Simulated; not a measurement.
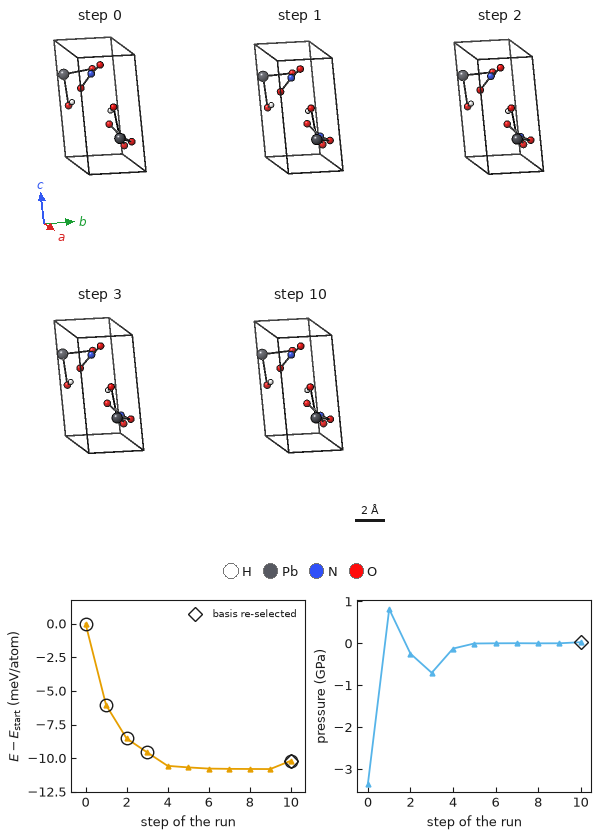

Frames of a relaxation of solid HPbNO₄ (a generated structure, set up in P2_1), marked on the history of the run. A ball-and-stick model of the cell of the calculation, seen slightly off an axis.

The run lets cell and atoms move.

These are results of an electronic-structure code, Kohn-Sham DFT of a periodic cell, r2SCAN, built-in PAW, not measurements.

Input
```yaml
crystal:
  lattice:
    - [6.43453, 0.0, 0.00872]
    - [0.0, 4.11089, 0.0]
    - [-3.14884, 0.0, 7.72026]
  atoms:
    - { symbol: H, position: [0.29356, 0.09662, 0.51195] }
    - { symbol: H, position: [0.70644, 0.59662, 0.48805] }
    - { symbol: Pb, position: [0.98504, 0.60505, 0.29264] }
    - { symbol: Pb, position: [0.01496, 0.10504, 0.70736] }
    - { symbol: "N", position: [0.5923, 0.36587, 0.7929] }
    - { symbol: "N", position: [0.4077, 0.86587, 0.2071] }
    - { symbol: O, position: [0.12824, 0.09198, 0.45672] }
    - { symbol: O, position: [0.41419, 0.4619, 0.80564] }
    - { symbol: O, position: [0.78042, 0.46544, 0.89401] }
    - { symbol: O, position: [0.58396, 0.16262, 0.67325] }
    - { symbol: O, position: [0.87176, 0.59198, 0.54328] }
    - { symbol: O, position: [0.58581, 0.9619, 0.19436] }
    - { symbol: O, position: [0.21958, 0.96544, 0.10599] }
    - { symbol: O, position: [0.41604, 0.66262, 0.32675] }
hamiltonian:
  xc: r2scan
  pseudopotentials: { kind: paw }
kpoints:
  mp_grid: { grid: [4, 5, 3] }
scf:
  occupations: { method: fermi_dirac, width: 0.05 }
output:
  forces: true
  stress: true
  eigenvalues: true
  write_density: true
  write_potential: true
  elf: true
  volumetric_format: npy
relax:
  f_tol: 0.01
  max_steps: 40
  cell: { stress_tol: 0.05 }
```

Run as
```bash
dft run input.yaml --threads 8 --pin off --max-ram 20480MiB --backend cpu --events-out ev --progress --plain --runs-dir out
```

Question: Describe the path.

Answer: Over 9 accepted moves (10 points after the start) the energy falls by 10.2 meV per atom. The largest force component goes from 0.58 to 0.0075 eV/Å. Pressure: −3.34 GPa at the start and 0.03 GPa at the end. At 1 point the geometry stayed and the basis and grid were re-selected for the new cell (energy shift of 0.6 meV per atom at most each time). The largest moves relative to the cell, 0.16 Å, are those of O atoms. By element the largest moves are O 0.16 Å, Pb 0.12 Å, H 0.10 Å, N 0.10 Å. The drawn cell changes as follows: a 6.435 → 6.310 Å (−1.9 %), b 4.111 → 3.907 Å (−5.0 %), c 8.338 → 8.178 Å (−1.9 %), β 112.1° → 111.4°; the volume changes by −8.1 %. Near-neighbour distances that change, for instance: O–Pb 2.494 → 2.423 Å, O–Pb 2.459 → 2.416 Å, O–Pb 2.690 → 2.652 Å, O–Pb 2.404 → 2.374 Å. Among the angles between lasting bonds that change: O–Pb–O 114.1° → 109.1°, Pb–O–Pb 114.1° → 109.1°. The space group stays P2_1 (No. 4). Energy changes below include the shifts from bases selected anew. From step 0 to 1: N and O atoms move most (0.13 Å), volume −10.0 %, energy −6.0 meV per atom. From step 1 to 2: O atoms move most (0.07 Å), volume +3.2 %, energy −2.5 meV per atom. From step 2 to 3: N atoms move most (0.04 Å), volume +1.2 %, energy −1.0 meV per atom. From step 3 to 10: O atoms move most (0.05 Å), volume −2.3 %, energy −0.6 meV per atom.

```
step  E − E(0), meV/atom  largest force component, eV/Å  pressure, GPa  volume, Å³/atom                      note
   0                0.00                         0.5807          -3.34           14.595                          
   1               -6.05                         0.3312           0.82           13.137                          
   2               -8.53                         0.5252          -0.25           13.552                          
   3               -9.57                         0.2921          -0.70           13.715                          
   4              -10.57                         0.1044          -0.12           13.502                          
   5              -10.69                         0.0717           0.00           13.453                          
   6              -10.78                         0.0764           0.00           13.413                          
   7              -10.80                         0.0379           0.00           13.417                          
   8              -10.80                         0.0179           0.00           13.411                          
   9              -10.81                         0.0076           0.00           13.406                          
  10              -10.20                         0.0075           0.03           13.406  same geometry, new basis
```

The r2SCAN cell relaxation behind this (14 atoms in its input) took 86 s of wall time on 8 threads of Intel Xeon Platinum 8259CL (Skylake/Cascade Lake), with a peak memory of 1.4 GiB. The host was shared, and the program was a development build.
